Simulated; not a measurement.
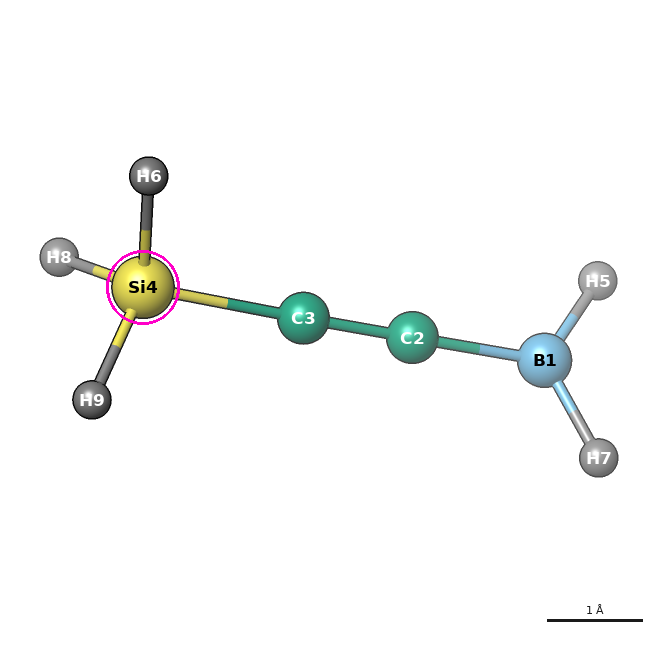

Orthographic view. Depth is shown by fading: the farther an atom, the more it takes the colour of the background. The computed structure is the end point of a PBE-D4/def2-SVP optimisation. No frequency run is at hand to confirm it as a minimum.

Q: Which atoms are bonded to the circled atom?

A: The circled atom is Si4; it is bonded to C3, H6, H8, H9.

Q: Which atom is farthest from the viewer?

A: H5, 1.5 Å behind the mean position.

Q: What is the shortest path along bonds from the circled atom to H5?

A: Si4–C3–C2–B1–H5, 4 bonds; through space the two are 5.30 Å apart.

Q: Of Si4 and H8, which is nearer the viewer?

A: Si4; the bond to H8 points away from the viewer, so it looks shorter than its 1.50 Å.

Time and hardware: the run behind this (9 atoms in its input) took 57 s of wall time on 2 threads of Intel Xeon at 2.5 GHz. The host was shared, and the program was a development build.
